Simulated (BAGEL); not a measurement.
**UHF/aug-cc-pVDZ (density fitting with qzvpp-jkfit) run of B2NH3F (SMILES B[N]BF)**

Aim: the electronic atomisation energy of B2NH3F at UHF/aug-cc-pVDZ (density fitting with qzvpp-jkfit), from 5 runs. 

Program for the calculation: BAGEL 1.2.2.

20 further runs of the same task are left out: 20 set aside as unsound or not needed.

## (1) The molecule

B2NH3F has 7 atoms, charge 0, and is taken as a doublet. SMILES: `B[N]BF`. Geometry: relaxed at GFN2-xTB. This is one conformer, not always the lowest.

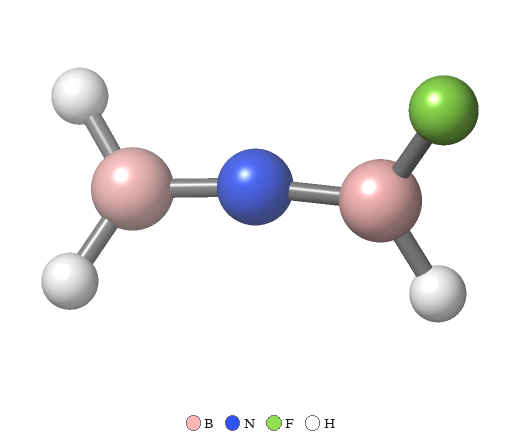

Viewed from a chosen angle; boron pink, nitrogen blue, fluorine green, hydrogen white.

## (2) A single-point energy at UHF/aug-cc-pVDZ (density fitting with qzvpp-jkfit)

File hf.json:

```json
{ "bagel" : [

{
  "title" : "molecule",
  "basis" : "aug-cc-pvdz.json",
  "df_basis" : "qzvpp-jkfit",
  "angstrom" : true,
  "geometry" : [
    { "atom" : "B", "xyz" : [   -0.833390,    1.052730,   -0.144290 ] },
    { "atom" : "N", "xyz" : [   -0.035920,    0.019970,    0.073430 ] },
    { "atom" : "B", "xyz" : [    0.844810,   -1.022290,    0.140430 ] },
    { "atom" : "F", "xyz" : [    0.537740,   -2.158210,    0.763150 ] },
    { "atom" : "H", "xyz" : [   -0.844980,    1.647720,   -1.161250 ] },
    { "atom" : "H", "xyz" : [   -1.582900,    1.424760,    0.686210 ] },
    { "atom" : "H", "xyz" : [    1.914640,   -0.964670,   -0.357690 ] }
  ]
},
{ "title" : "uhf", "nopen" : 1 },
{ "title" : "print", "file" : "orbitals.molden", "orbitals" : true }

]}
```

The basis set aug-cc-pVDZ is read from a file made from the Basis Set Exchange's data (not shown).

Run with:

```console
$ BAGEL_NUM_THREADS=1 BAGEL hf.json > hf.out
```

What it wrote:

```text
* using 1 threads per process

  ===============================================================
  ===============================================================

  *** Geometry ***

  { "atom" : "B", "xyz" : [     -1.574879,      1.989371,     -0.272669 ] },
  { "atom" : "N", "xyz" : [     -0.067879,      0.037738,      0.138763 ] },
  { "atom" : "B", "xyz" : [      1.596460,     -1.931848,      0.265374 ] },
  { "atom" : "F", "xyz" : [      1.016181,     -4.078426,      1.442144 ] },
  { "atom" : "H", "xyz" : [     -1.596781,      3.113740,     -2.194444 ] },
  { "atom" : "H", "xyz" : [     -2.991247,      2.692406,      1.296749 ] },
  { "atom" : "H", "xyz" : [      3.618145,     -1.822962,     -0.675936 ] },

  Number of auxiliary basis functions:      358

  Since a DF basis is specified, we compute 2- and 3-index integrals:
    o Being stored without compression. Storage requirement is 0.041 GB

  Number of basis functions:      119
  Number of electrons      :       29

    * METHOD: MOLECULE                             0.13

  *** Open-shell HF ***

  === Nuclear Repulsion ===
    90.1674551030

      * DIIS with orbital gradients will be used.

  === UHF iteration (aug-cc-pvdz.json) ===
      0       -204.27178583          0.05634765           0.07
      1       -204.50616680          0.06499778           0.08
      2       -204.68469487          0.04112981           0.08
      3       -205.05075513          0.00893314           0.08
      4       -205.07298083          0.00345726           0.08
      5       -205.07976730          0.00214606           0.08
      6       -205.08438333          0.00072768           0.07
      7       -205.08483887          0.00028445           0.08
      8       -205.08496153          0.00020872           0.08
      9       -205.08502701          0.00016811           0.08
[... 13 lines of this table left out ...]
     23       -205.08512106          0.00000004           0.07
     24       -205.08512106          0.00000002           0.07
     25       -205.08512106          0.00000001           0.07
     26       -205.08512106          0.00000001           0.07
    * SCF iteration converged.

    * S^2 (UHF) is 0.7674

    * Permanent dipole moment:
           (   -0.087585,    -0.397544,     0.201910) a.u.

    * METHOD: UHF                                  2.15

    * METHOD: PRINT                                0.02

  ===============================================================
```

Run time: 2.6 s. Hardware: 1 thread of AMD EPYC 9R45 (Zen 5), shared host; peak memory 0.12 GiB.

## (3) The B atom, same level

File calc.json:

```json
{ "bagel": [

{
  "title": "molecule",
  "basis": "aug-cc-pvdz.json",
  "df_basis": "qzvpp-jkfit",
  "angstrom": "true",
  "geometry": [
    { "atom": "B", "xyz": [       0.000000,       0.000000,       0.000000 ] }
  ]
},

{ "title": "uhf", "nopen": 1 },

{ "title": "print", "file": "orbitals.molden", "orbitals": "true" }

]}
```

The basis set aug-cc-pVDZ is read from a file made from the Basis Set Exchange's data (not shown).

Run the same way, it converges to -24.53057 Eh (log not shown).

## (4) The F atom

File job.json:

```json
{ "bagel" : [

{
  "title" : "molecule",
  "basis" : "aug-cc-pvdz.json",
  "df_basis" : "qzvpp-jkfit",
  "angstrom" : "true",
  "geometry" : [
    { "atom" : "F", "xyz" : [       0.000000,       0.000000,       0.000000 ] }
  ]
},

{
  "title" : "uhf",
  "nopen" : 1
},

{
  "title" : "print",
  "file" : "orbitals.molden",
  "orbitals" : "true"
}

]}
```

The basis set aug-cc-pVDZ is read from a file made from the Basis Set Exchange's data (not shown).

Run the same way, it converges to -99.38108 Eh (log not shown).

## (5) The H atom

File calc.json:

```json
{ "bagel" : [

{
  "title" : "molecule",
  "basis" : "aug-cc-pvdz.json",
  "df_basis" : "qzvpp-jkfit",
  "angstrom" : true,
  "geometry" : [
    { "atom" : "H", "xyz" : [    0.000000,    0.000000,    0.000000 ] }
  ]
},
{
  "title" : "uhf",
  "nopen" : 1
},
{
  "title" : "print",
  "file" : "orbitals.molden",
  "orbitals" : true
}

]}
```

The basis set aug-cc-pVDZ is read from a file made from the Basis Set Exchange's data (not shown).

Run the same way, it converges to -0.49933 Eh (log not shown).

## (6) The N atom

File calc.json:

```json
{ "bagel": [

{
  "title": "molecule",
  "basis": "aug-cc-pvdz.json",
  "df_basis": "qzvpp-jkfit",
  "angstrom": true,
  "geometry": [
    { "atom": "N", "xyz": [       0.000000,       0.000000,       0.000000 ] }
  ]
},

{ "title": "uhf", "nopen": 3 },

{ "title": "print", "file": "orbitals.molden", "orbitals": true }

]}
```

The basis set aug-cc-pVDZ is read from a file made from the Basis Set Exchange's data (not shown).

Run the same way, it converges to -54.39317 Eh (log not shown).

## (7) Results

At UHF/aug-cc-pVDZ (density fitting with qzvpp-jkfit):

| quantity | value |
| --- | --- |
| molecule: total energy | -205.08512 Eh |
| molecule: dipole moment | 1.15 D |
| molecule: ⟨S²⟩ | 0.767 |
| B atom: total energy | -24.53057 Eh |
| B atom: dipole moment | 0.00 D |
| B atom: ⟨S²⟩ | 0.761 |
| F atom: total energy | -99.38108 Eh |
| F atom: dipole moment | 0.00 D |
| F atom: ⟨S²⟩ | 0.754 |
| H atom: total energy | -0.49933 Eh |
| H atom: dipole moment | 0.00 D |
| H atom: ⟨S²⟩ | 0.750 |
| N atom: total energy | -54.39317 Eh |
| N atom: dipole moment | 0.00 D |
| N atom: ⟨S²⟩ | 3.757 |
| electronic atomisation energy | 20.455 eV |

Taking the molecule apart into free atoms costs 20.46 eV (1974 kJ/mol), before zero-point energy and without spin-orbit coupling. Hartree–Fock lacks the correlation of the bonding pairs, which as a rule makes this value much too low; in minimal bases other errors can mask that.
